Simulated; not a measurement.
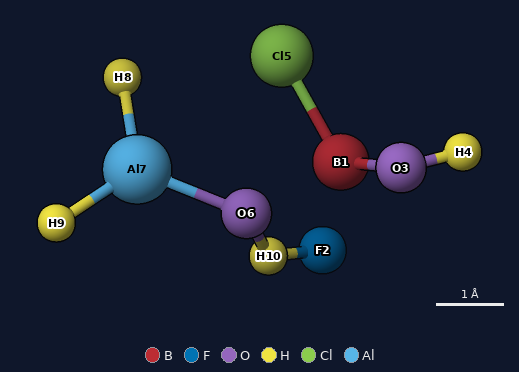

Figure 1. The input geometry (ball-and-stick view, seen at a tilt; atoms are numbered from 1 in the order of the input). Sticks mark near contacts. Bond lengths as drawn: Al–H 1.56 Å, Al–O 1.78 Å, B–Cl 1.86 Å, B–O 1.41 Å, F–H 1.04 Å and H–O 1.01 to 1.13 Å.

Geometry relaxation, with input and output: AlBH4ClO2F (part 1 of 2)

AlBH4ClO2F, computed with RHF/def2-SVP.

The input holds or restrains some coordinates. It belongs to a series of runs on one base structure; here: pulled along the bonds that form and break, towards end A. Figures and captions count atoms from 1; the log counts them from 0 in places.

Output:
```
The last accepted step is kept in [file] (removed where the run ends without a failure and the disk answers)
Engine: dft, x86_64-unknown-linux-gnu
Functional definition: HF
  exchange = exact_x
  correlation = 0
1151 factors; integrals over basis functions are off by at most 4.6e-4 eV
mean field evaluation 1: about -26585.9769 eV, gradient 4.9e1 eV
mean field evaluation 2: about -26586.1384 eV, gradient 4.9e1 eV
mean field evaluation 4: about -26591.0574 eV, gradient 3.6e0 eV
mean field evaluation 8: about -26591.1184 eV, gradient 9.7e-2 eV
mean field -26591.11847276 eV, -977.2055797666 hartree, gradient 2.7e-5 eV, S^2 0.000000; 0 other end points of the search recorded, 0 dependent functions left out
the calculation of the forces begins
reference -26591.11847276 eV, -977.2055797666 hartree; 32, 32 occupied and 80, 80 virtual orbitals, 1151 factors
relax step   1: F+E_penalty+E_count = -26591.11847276 eV  Δ(F+E_penalty+E_count) = +0.000e0 eV  max|allowed force component| = 6.791e0 eV/Å  E_restraint = 31.67098631 eV  max|allowed force component, restraints' pulls added| = 3.846e1 eV/Å  Δτ_max = 0.0000 Å  (37 SCF iters, accepted)
  distance B 0 - O 5 = 1.7100 Å
  distance H 9 - F 1 = 1.0411 Å
  distance B 0 - F 1 = 1.6700 Å
  distance H 9 - O 5 = 1.1323 Å
these checks for a lower state are left out or cut short: starts, cluster_reference, orbital_swaps, neighbouring_geometries, increment
1151 factors; integrals over basis functions are off by at most 6.4e-4 eV
mean field evaluation 16: about -26592.4314 eV, gradient 1.1e0 eV
mean field -26592.43379558 eV, -977.2539169886 hartree, gradient 5.5e-6 eV, S^2 0.000000; 0 other end points of the search recorded, 0 dependent functions left out
[... from here on the field's lines of each further geometry are left out, up to the last ...]
relax step   2: F+E_penalty+E_count = -26592.43379558 eV  Δ(F+E_penalty+E_count) = -1.315e0 eV  max|allowed force component| = 3.777e0 eV/Å  E_restraint = 16.09281604 eV  max|allowed force component, restraints' pulls added| = 2.720e1 eV/Å  Δτ_max = 0.1947 Å  (43 SCF iters, accepted)
relax step   3: F+E_penalty+E_count = -26593.49441025 eV  Δ(F+E_penalty+E_count) = -1.061e0 eV  max|allowed force component| = 3.833e0 eV/Å  E_restraint = 5.27818715 eV  max|allowed force component, restraints' pulls added| = 1.355e1 eV/Å  Δτ_max = 0.1949 Å  (33 SCF iters, accepted)
relax step   4: F+E_penalty+E_count = -26594.05737090 eV  Δ(F+E_penalty+E_count) = -5.630e-1 eV  max|allowed force component| = 2.404e0 eV/Å  E_restraint = 0.67912227 eV  max|allowed force component, restraints' pulls added| = 4.650e0 eV/Å  Δτ_max = 0.1948 Å  (32 SCF iters, accepted)
relax step   5: F+E_penalty+E_count = -26594.60415939 eV  Δ(F+E_penalty+E_count) = -5.468e-1 eV  max|allowed force component| = 1.707e0 eV/Å  E_restraint = 0.05861906 eV  max|allowed force component, restraints' pulls added| = 1.692e0 eV/Å  Δτ_max = 0.1949 Å  (35 SCF iters, accepted)
relax step   6: F+E_penalty+E_count = -26594.76223007 eV  Δ(F+E_penalty+E_count) = -1.581e-1 eV  max|allowed force component| = 1.560e0 eV/Å  E_restraint = 0.03756040 eV  max|allowed force component, restraints' pulls added| = 6.898e-1 eV/Å  Δτ_max = 0.2000 Å  (33 SCF iters, accepted)
relax step   7: F+E_penalty+E_count = -26594.89067299 eV  Δ(F+E_penalty+E_count) = -1.284e-1 eV  max|allowed force component| = 1.300e0 eV/Å  E_restraint = 0.03067041 eV  max|allowed force component, restraints' pulls added| = 7.834e-1 eV/Å  Δτ_max = 0.1949 Å  (35 SCF iters, accepted)
relax step   8: F+E_penalty+E_count = -26594.98400530 eV  Δ(F+E_penalty+E_count) = -9.333e-2 eV  max|allowed force component| = 1.247e0 eV/Å  E_restraint = 0.02683783 eV  max|allowed force component, restraints' pulls added| = 4.044e-1 eV/Å  Δτ_max = 0.1998 Å  (35 SCF iters, accepted)
relax step   9: F+E_penalty+E_count = -26595.04179777 eV  Δ(F+E_penalty+E_count) = -5.779e-2 eV  max|allowed force component| = 1.199e0 eV/Å  E_restraint = 0.02599702 eV  max|allowed force component, restraints' pulls added| = 3.614e-1 eV/Å  Δτ_max = 0.2000 Å  (36 SCF iters, accepted)
relax step  10: F+E_penalty+E_count = -26595.06043627 eV  Δ(F+E_penalty+E_count) = -1.864e-2 eV  max|allowed force component| = 1.179e0 eV/Å  E_restraint = 0.02751331 eV  max|allowed force component, restraints' pulls added| = 3.595e-1 eV/Å  Δτ_max = 0.1279 Å  (36 SCF iters, accepted)
relax step  11: F+E_penalty+E_count = -26595.06945536 eV  Δ(F+E_penalty+E_count) = -9.019e-3 eV  max|allowed force component| = 1.304e0 eV/Å  E_restraint = 0.02343457 eV  max|allowed force component, restraints' pulls added| = 6.002e-1 eV/Å  Δτ_max = 0.0788 Å  (36 SCF iters, accepted)
relax step  12: F+E_penalty+E_count = -26595.21596110 eV  Δ(F+E_penalty+E_count) = -1.465e-1 eV  max|allowed force component| = 1.129e0 eV/Å  E_restraint = 0.03139707 eV  max|allowed force component, restraints' pulls added| = 8.711e-1 eV/Å  Δτ_max = 0.2000 Å  (35 SCF iters, accepted)
relax step  13: F+E_penalty+E_count = -26595.16212258 eV  Δ(F+E_penalty+E_count) = +5.384e-2 eV  max|allowed force component| = 3.400e0 eV/Å  E_restraint = 0.02995548 eV  max|allowed force component, restraints' pulls added| = 3.400e0 eV/Å  Δτ_max = 0.1961 Å  (37 SCF iters, rejected (line search))
relax step  14: F+E_penalty+E_count = -26595.31480750 eV  Δ(F+E_penalty+E_count) = -9.885e-2 eV  max|allowed force component| = 1.046e0 eV/Å  E_restraint = 0.03257075 eV  max|allowed force component, restraints' pulls added| = 6.671e-1 eV/Å  Δτ_max = 0.0980 Å  (36 SCF iters, accepted)
relax step  15: F+E_penalty+E_count = -26595.38229571 eV  Δ(F+E_penalty+E_count) = -6.749e-2 eV  max|allowed force component| = 1.034e0 eV/Å  E_restraint = 0.03389049 eV  max|allowed force component, restraints' pulls added| = 1.034e0 eV/Å  Δτ_max = 0.0975 Å  (36 SCF iters, accepted)
relax step  16: F+E_penalty+E_count = -26595.44264325 eV  Δ(F+E_penalty+E_count) = -6.035e-2 eV  max|allowed force component| = 9.414e-1 eV/Å  E_restraint = 0.03379458 eV  max|allowed force component, restraints' pulls added| = 6.464e-1 eV/Å  Δτ_max = 0.1500 Å  (36 SCF iters, accepted)
relax step  17: F+E_penalty+E_count = -26595.49114456 eV  Δ(F+E_penalty+E_count) = -4.850e-2 eV  max|allowed force component| = 9.721e-1 eV/Å  E_restraint = 0.03254488 eV  max|allowed force component, restraints' pulls added| = 3.176e-1 eV/Å  Δτ_max = 0.2000 Å  (36 SCF iters, accepted)
relax step  18: F+E_penalty+E_count = -26595.51364166 eV  Δ(F+E_penalty+E_count) = -2.250e-2 eV  max|allowed force component| = 9.830e-1 eV/Å  E_restraint = 0.03185275 eV  max|allowed force component, restraints' pulls added| = 8.127e-1 eV/Å  Δτ_max = 0.1950 Å  (36 SCF iters, accepted)
relax step  19: F+E_penalty+E_count = -26595.54107820 eV  Δ(F+E_penalty+E_count) = -2.744e-2 eV  max|allowed force component| = 1.058e0 eV/Å  E_restraint = 0.03111254 eV  max|allowed force component, restraints' pulls added| = 1.462e-1 eV/Å  Δτ_max = 0.2000 Å  (35 SCF iters, accepted)
relax step  20: F+E_penalty+E_count = -26595.54818111 eV  Δ(F+E_penalty+E_count) = -7.103e-3 eV  max|allowed force component| = 1.116e0 eV/Å  E_restraint = 0.02907168 eV  max|allowed force component, restraints' pulls added| = 2.629e-1 eV/Å  Δτ_max = 0.1995 Å  (34 SCF iters, accepted)
relax step  21: F+E_penalty+E_count = -26595.54011706 eV  Δ(F+E_penalty+E_count) = +8.064e-3 eV  max|allowed force component| = 1.108e0 eV/Å  E_restraint = 0.02880999 eV  max|allowed force component, restraints' pulls added| = 3.520e-1 eV/Å  Δτ_max = 0.1910 Å  (35 SCF iters, rejected (line search))
relax step  22: F+E_penalty+E_count = -26595.55942109 eV  Δ(F+E_penalty+E_count) = -1.124e-2 eV  max|allowed force component| = 1.089e0 eV/Å  E_restraint = 0.02970317 eV  max|allowed force component, restraints' pulls added| = 5.566e-2 eV/Å  Δτ_max = 0.0955 Å  (37 SCF iters, accepted)
the calculation of the forces begins
reference -26595.56353176 eV, -977.3689326719 hartree; 32, 32 occupied and 80, 80 virtual orbitals, 1151 factors
relax step  23: F+E_penalty+E_count = -26595.56353176 eV  Δ(F+E_penalty+E_count) = -4.111e-3 eV  max|allowed force component| = 1.100e0 eV/Å  E_restraint = 0.02940163 eV  max|allowed force component, restraints' pulls added| = 6.912e-2 eV/Å  Δτ_max = 0.0975 Å  (37 SCF iters, accepted)
  distance B 0 - O 5 = 2.6104 Å
  distance H 9 - F 1 = 2.1272 Å
  distance B 0 - F 1 = 1.3241 Å
  distance H 9 - O 5 = 0.9665 Å
1151 factors; integrals over basis functions are off by at most 5.3e-4 eV
mean field evaluation 224: about -26595.5635 eV, gradient 2.3e-3 eV
```

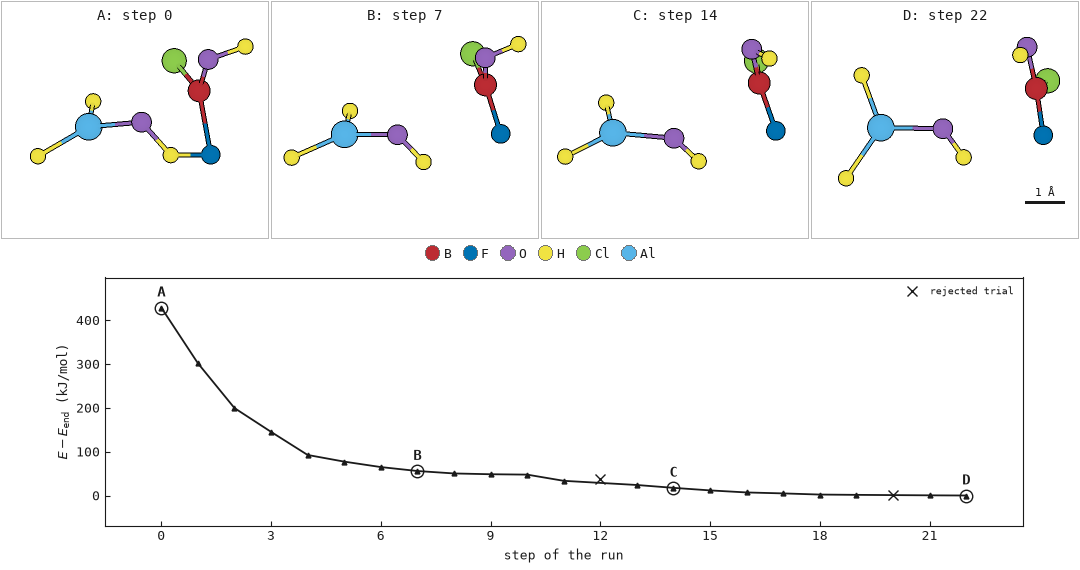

Figure 2. Frames of the restrained relaxation (ball-and-stick view, seen at a tilt) above the curves, on which the letters mark them (the first geometry is step 0 here and step 1 in the log).

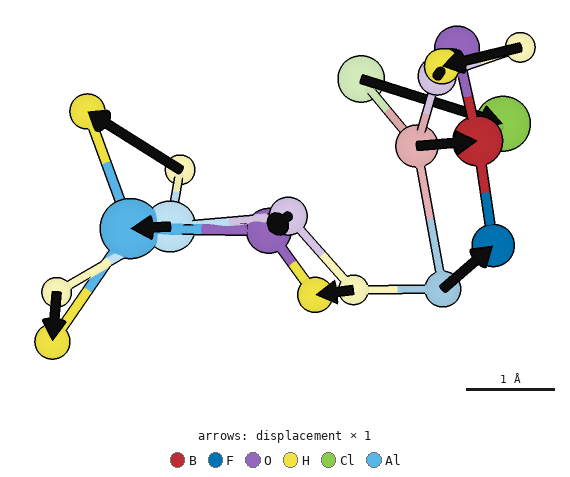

Figure 3. Start (faint) and end (solid) with the displacements as black arrows, at true length (ball-and-stick view, seen at a tilt). The two geometries are laid on each other by the best rigid fit. The largest move after the best rigid fit is that of Cl5, 1.74 Å. By element the largest moves are Cl 1.74 Å, H 1.53 Å, F 0.82 Å, B 0.72 Å, O 0.66 Å, Al 0.47 Å. Among the contacts that change: F2–H10 1.041 → 2.127 Å, B1–F2 1.670 → 1.324 Å, O6–H10 1.132 → 0.967 Å, B1–Cl5 1.860 → 1.767 Å. Bonds break: F2–H10 (1.04 → 2.13 Å). Among the angles that change: Al7–O6–H10 114.5° → 130.4°, B1–O3–H4 109.5° → 114.4°, H8–Al7–H9 120.0° → 124.0°. After 22 geometry steps the energy has fallen by 428.9 kJ/mol. The largest force component goes from 6.8 to 1.1 eV/Å. The line search rejected the trial steps at points 12, 20 (counted from 0) and went back. (Atoms are counted from 1 in the order of the input.)

```
mean field -26595.56353176 eV, -977.3689326719 hartree, gradient 5.3e-6 eV, S^2 0.000000; 1 other end points of the search recorded, 0 dependent functions left out
the calculation of the forces begins
reference -26595.56353176 eV, -977.3689326719 hartree; 32, 32 occupied and 80, 80 virtual orbitals, 1151 factors
Total energy: -26595.56353176 eV, -977.3689326719 hartree
Atom 0 at     0.047199    -0.712012     0.007594 Å, force    -0.049309    -0.038039    -0.092098 eV/Å
Atom 1 at     0.547586    -0.546422     1.222242 Å, force     0.117442    -0.177698     0.053231 eV/Å
Atom 2 at     0.755933    -0.409631    -1.075170 Å, force    -0.001066     0.004734     0.007935 eV/Å
Atom 3 at     1.559330     0.057190    -0.898204 Å, force    -0.016469    -0.012374    -0.000566 eV/Å
Atom 4 at    -1.507594    -1.537604    -0.146029 Å, force     0.026351     0.021056     0.009243 eV/Å
Atom 5 at    -0.697592     1.702108     0.664350 Å, force     0.633056    -0.409968     1.100113 eV/Å
Atom 6 at    -1.740607     3.017257     0.396693 Å, force    -0.069117     0.038318     0.042912 eV/Å
Atom 7 at    -2.439453     3.091200    -1.007302 Å, force     0.033231     0.021314     0.016696 eV/Å
Atom 8 at    -1.945305     4.084735     1.544470 Å, force     0.005954    -0.053317    -0.058074 eV/Å
Atom 9 at    -0.256498     1.407079     1.472154 Å, force    -0.680074     0.605974    -1.079391 eV/Å
Dipole moment:     0.376015     0.407077     0.221500 e Å
```

Trajectory as extended XYZ (Å, eV, eV/Å), 23 frames, from step=1 to step=23:
```
10
Properties=species:S:1:pos:R:3:forces:R:3 step=1 energy=-26591.11847
B     0.0000    0.0000    0.0000    0.5578   6.5636  -0.4927
F     0.0000    0.0000    1.6700    0.6838  -6.7912   0.6630
O     1.2211    0.0000   -0.7050   -1.3203  -4.5853   1.7362
H     1.5209   -0.9519   -0.8599   -0.6534   2.8921   0.1708
Cl   -1.6108    0.0000   -0.9300    1.1414  -3.2837   0.0513
O    -0.2139    1.6086    0.5392   -1.0326   1.5991  -1.2533
Al   -1.7146    2.5509    0.3706    0.6285  -0.0927  -0.3766
H    -2.9671    1.9092   -0.3024   -0.4307   0.7731   0.3718
H    -1.7772    4.0185    0.8959    0.2577   0.1631   0.2213
H    -0.1354    1.0186    1.5024    0.1677   2.7619  -1.0917
10
Properties=species:S:1:pos:R:3:forces:R:3 step=2 energy=-26592.43380
B     0.0155   -0.0887    0.0194    0.4019   3.7769   1.0997
F     0.0209   -0.1805    1.6000    0.0304  -2.7851  -3.3287
O     1.2097   -0.0389   -0.6824   -1.4585  -2.5628   1.4944
H     1.5216   -0.9411   -0.8631   -0.1071   1.2590   0.0223
Cl   -1.5899   -0.0508   -0.9258    1.5287  -2.4247   0.6113
O    -0.2202    1.7779    0.5948    0.1153  -2.2480   2.5382
Al   -1.7360    2.5739    0.3644   -0.0977   0.6529  -0.0883
H    -2.9757    1.9200   -0.2980   -0.4363   0.5294   0.1930
H    -1.7755    4.0248    0.9004   -0.0020   0.4427   0.1746
H    -0.1473    1.1571    1.4712    0.0253   3.3597  -2.7164
10
Properties=species:S:1:pos:R:3:forces:R:3 step=3 energy=-26593.49441
B     0.0325   -0.2170    0.0452   -0.0987   2.6067   1.3270
F     0.0354   -0.3431    1.4935   -0.2114  -1.3704  -3.8329
O     1.1925   -0.0623   -0.6662   -1.2411  -1.7604   1.2134
H     1.5266   -0.9329   -0.8649    0.4190   0.3551  -0.2213
Cl   -1.5686   -0.0729   -0.9131    1.6303  -2.1153   0.8368
O    -0.2298    1.8952    0.6624    0.5288  -1.2647   1.2154
Al   -1.7448    2.5871    0.3646   -0.7547   1.0722  -0.1308
H    -2.9797    1.9242   -0.2966   -0.4013   0.4307   0.1328
H    -1.7776    4.0315    0.9012   -0.1987   0.6324   0.1224
H    -0.1635    1.3441    1.4548    0.3278   1.4136  -0.6627
10
Properties=species:S:1:pos:R:3:forces:R:3 step=4 energy=-26594.05737
B     0.0477   -0.3224    0.0516   -0.8352   2.4039  -0.8726
F     0.0378   -0.4876    1.3629   -0.3128  -0.9266  -0.6156
O     1.1743   -0.0939   -0.6489   -0.2657  -1.3317   0.4603
H     1.5418   -0.9379   -0.8706    0.6488   0.0733  -0.3272
Cl   -1.5378   -0.1231   -0.8946    1.2238  -1.7255   0.7197
O    -0.2353    2.0175    0.7137    0.6438  -1.0571   0.5381
Al   -1.7646    2.6173    0.3616   -0.8270   1.0758  -0.1609
H    -2.9907    1.9334   -0.2941   -0.3460   0.3006   0.0686
H    -1.7890    4.0550    0.9005   -0.4039   0.8096   0.0818
H    -0.1612    1.4957    1.4987    0.4743   0.3777   0.1078
10
Properties=species:S:1:pos:R:3:forces:R:3 step=5 energy=-26594.60416
B     0.0575   -0.3303   -0.0018   -0.5180   0.9566  -1.0003
F     0.0075   -0.5604    1.2868   -0.0682  -0.3952   0.0672
O     1.2113   -0.1554   -0.6739   -0.3945  -0.5753   0.3837
H     1.5949   -0.9930   -0.8860    0.4440   0.0157  -0.1858
Cl   -1.5144   -0.3144   -0.9232    0.8317  -0.6155   0.4739
O    -0.2367    2.0964    0.7815   -0.0407  -1.7072   1.2634
Al   -1.7886    2.7004    0.3888   -0.1103   0.6691   0.1333
H    -3.0170    1.9909   -0.2684    0.0023   0.0790   0.0450
H    -1.8577    4.1632    0.8940   -0.3118   0.5348  -0.0274
H    -0.1337    1.5565    1.5830    0.1655   1.0380  -1.1531
10
Properties=species:S:1:pos:R:3:forces:R:3 step=6 energy=-26594.76223
B     0.1594   -0.3607   -0.0722   -0.7446   0.9168  -0.3751
F     0.0956   -0.4717    1.2379    0.1647  -0.7097  -0.1768
O     1.3196   -0.3046   -0.7512   -0.3022  -0.4646   0.3945
H     1.6575   -1.1726   -0.9213    0.3547   0.0870  -0.1597
Cl   -1.4121   -0.3400   -0.9712    0.5955  -0.4697   0.2811
O    -0.3834    2.0094    0.8272   -0.1034  -0.6684   1.5602
Al   -1.8813    2.7780    0.5064    0.1811   0.4939  -0.4182
H    -3.1142    2.1111   -0.1811   -0.1130  -0.1009   0.1209
H    -1.8721    4.3086    0.8115   -0.1472   0.2578   0.1327
H    -0.2461    1.5964    1.6949    0.1144   0.6579  -1.3596
10
Properties=species:S:1:pos:R:3:forces:R:3 step=7 energy=-26594.89067
B     0.1519   -0.3494   -0.0764   -0.6435  -0.1058  -0.4765
F     0.0774   -0.5153    1.2287    0.1645  -0.2558  -0.0880
O     1.3218   -0.2805   -0.7380   -0.1548  -0.3277   0.3102
H     1.6934   -1.1413   -0.9023    0.1073   0.3586  -0.0486
Cl   -1.4004   -0.5335   -0.9916    0.5621   0.0203   0.3394
O    -0.3893    2.0209    0.8065   -0.2210  -0.7342   1.2792
Al   -1.8578    2.8644    0.4831    0.1111   0.1350  -0.0255
H    -3.1212    2.1608   -0.1295    0.0480  -0.0143   0.0207
H    -1.8888    4.3877    0.8591    0.0035   0.0976  -0.0106
H    -0.2640    1.5401    1.6413    0.0229   0.8263  -1.3004
10
Properties=species:S:1:pos:R:3:forces:R:3 step=8 energy=-26594.98400
B     0.1170   -0.4264   -0.0675   -0.3597   0.1641  -0.2786
F     0.0739   -0.5996    1.2382    0.1274  -0.2433   0.0166
O     1.2667   -0.1878   -0.7201   -0.0016  -0.4044   0.1196
H     1.7746   -0.9702   -0.9000    0.0474   0.2933  -0.0109
Cl   -1.4068   -0.7297   -0.9542    0.2331   0.0002   0.1421
O    -0.4411    1.9729    0.7793   -0.1495  -0.6747   1.2465
Al   -1.8468    2.9210    0.4888    0.1692  -0.0168  -0.0536
H    -3.1315    2.2523   -0.1144   -0.0246  -0.0005  -0.0062
H    -1.8035    4.4523    0.8396    0.0305   0.0383   0.0001
H    -0.2795    1.4691    1.5910   -0.0723   0.8438  -1.1756
```

The run behind this (10 atoms in its input) needed 38 s (wall time) on 2 threads of Intel Xeon Platinum 8488C (Sapphire Rapids), with a peak memory of 0.25 GiB. The command was `dft run input.yaml --threads 2 --pin off --max-ram 3072MiB --backend cpu --events-out ev --progress --plain --runs-dir out`. The host was shared, and the program was a development build.
